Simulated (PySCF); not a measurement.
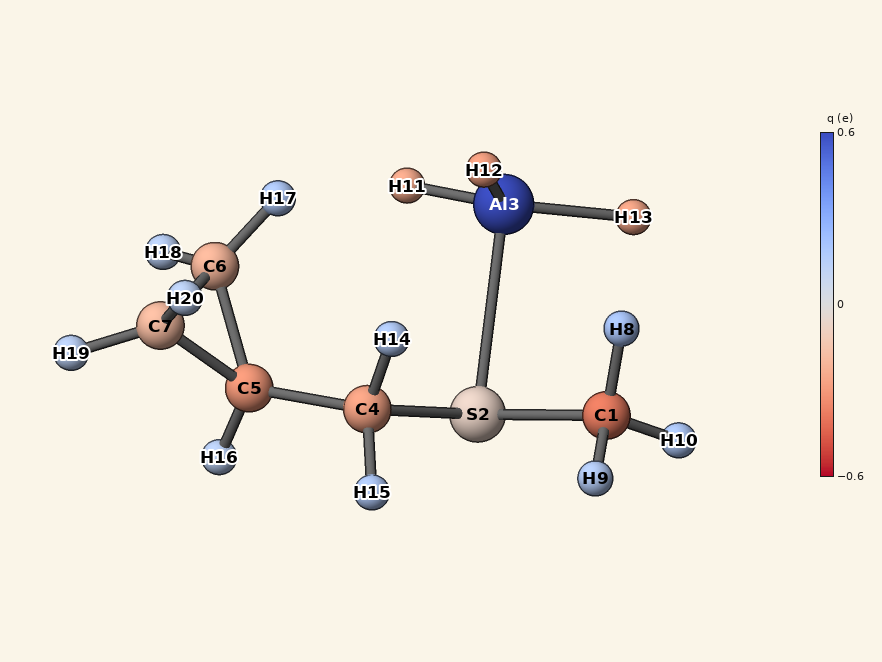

Atoms are coloured by their Mulliken charges. The computed structure is the end point of a GFN2-xTB optimisation. No frequency run is at hand to confirm it as a minimum. Level of theory: PBE0/pcSseg-1, gas phase (PySCF 2.14.0).

Give the Mulliken charges atom by atom.

```csv
atom,value (e)
C1,−0.37
S2,−0.07
Al3,0.59
C4,−0.27
C5,−0.30
C6,−0.20
C7,−0.18
H8,0.19
H9,0.15
H10,0.17
H11,−0.24
H12,−0.28
H13,−0.25
H14,0.16
H15,0.17
H16,0.14
H17,0.17
H18,0.14
H19,0.13
H20,0.13
```

Mulliken values depend strongly on the basis set and can even reverse the polarity of a bond. The geometry is semi-empirical. Around Al such bond lengths and angles can be off by a tenth of an ångström or more and by several degrees, and values that hang on the shape move with them.

Run time: the PBE0/pcSseg-1 NMR shielding run behind this (20 atoms in its input) took 99 s of wall time on one thread of Intel Xeon at 2.5 GHz, with a peak memory of 0.88 GiB. The host was shared, so the time is rough.
